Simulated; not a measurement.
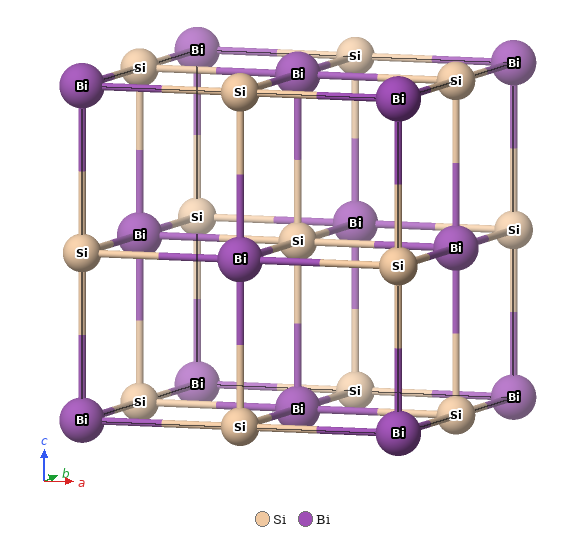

Structure drawing (ball-and-stick), viewed slightly off an axis. One conventional unit cell is outlined, and atoms on its boundary appear in each equivalent place. Cell: a = 5.88 Å, b = 5.88 Å, c = 5.88 Å, α = 90.00°, β = 90.00°, γ = 90.00°.

Starting structure: a structure type filled with these elements by a generator (whether the compound takes this form wasn't checked). Earlier steps of the study, as a rule a relaxation of our own, may have changed the cell and positions, so they can lie some per cent off the listed ones. It went into a calculation with the program.

Question: What is this?

Answer: The formula is SiBi. The atoms follow space group Fm-3m (No. 225); the Bravais lattice is face-centred cubic. The arrangement is known as rock salt (NaCl type). With Z = 4, the cell contains 4 Si, 4 Bi. Si bonds to six Bi in an octahedral arrangement at about 2.9 Å. The coordination shell of Bi holds six Si in an octahedral arrangement at about 2.9 Å. The bonds build a three-dimensional framework.

The calculation: unnamed code, DFT PBE, scalar-relativistic, plane waves, PAW, with cutoff 420 eV, k-points about 0.12 Å⁻¹ apart, Gaussian smearing of 0.1 eV, no spin polarisation.

Question: How large a gap does the method give, if there is one?

Answer: A metal: bands cross the Fermi level.

Question: What are the atomic charges by Bader's partition?

Answer: Si -0.17 e; Bi +0.17 e.

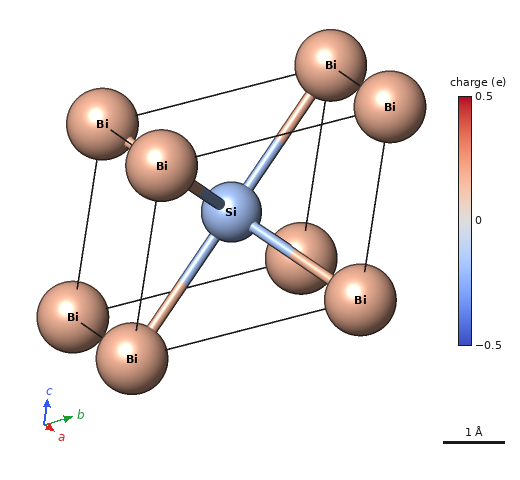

The atoms coloured by those charges. The run's cell of 2 atoms is drawn, so axes and origin can differ from the first picture.

Question: Does this geometry sit at a stationary point of the energy?

Answer: Yes. All forces vanish to within 0.01 eV/Å. The pressure is 0.0 GPa, close to zero.

Time and hardware: the PBE single point behind this (2 atoms in its input) needed 38 s of wall time on one thread of Arm Neoverse N1, with a peak memory of 0.4 GiB. Command: `dft run input.yaml --threads 1 --pin off --max-ram 2560MiB --backend cpu --events-out ev --progress --plain --runs-dir out`. The host was shared with other jobs. The program was a development build.
